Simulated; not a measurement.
# HfSeS: electron bands

A single layer of HfSeS with a hexagonal cell, 3.0 Å from its lowest to its highest nuclei, a = 3.627 Å in the plane. The plot shows bands calculated with the LDA functional (a plane-wave cutoff of 420 eV and 6 × 6 × 1 k-points). Dots are the computed points. Zero is the top of the valence band.

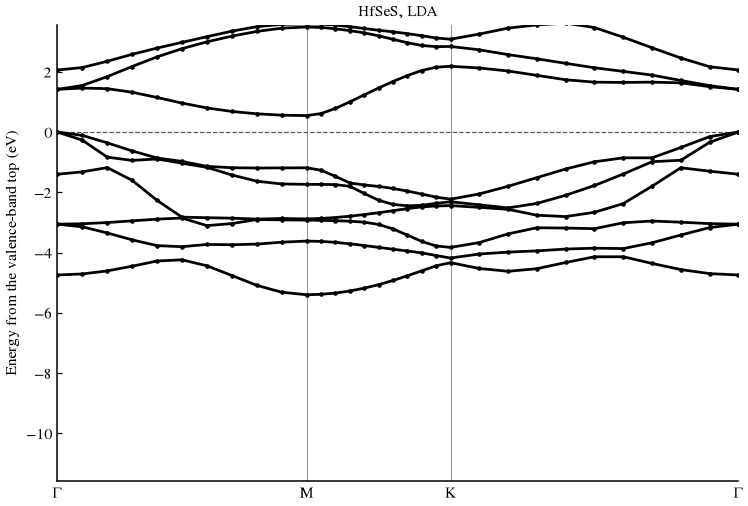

On the lines shown, the highest filled state is at Γ, the lowest empty one at M. That makes an indirect gap of 0.54 eV. Vertical transitions start at 1.41 eV, at Γ. The uppermost set of filled bands, six in number, spans 5.4 eV on these lines. Spin–orbit coupling is left out.

| point | highest filled (eV) | lowest empty (eV) | difference (eV) |
| --- | --- | --- | --- |
| Γ | 0.00 | 1.41 | 1.41 |
| M | −1.19 | 0.54 | 1.73 |
| K | −2.23 | 2.18 | 4.41 |

Cost of the run (SCF and bands, LDA, HfSeS, 3 atoms, k-mesh 6×6×1, cutoff 420 eV): 3.2 s of wall time on 8 threads of Arm Neoverse V2, shared host.
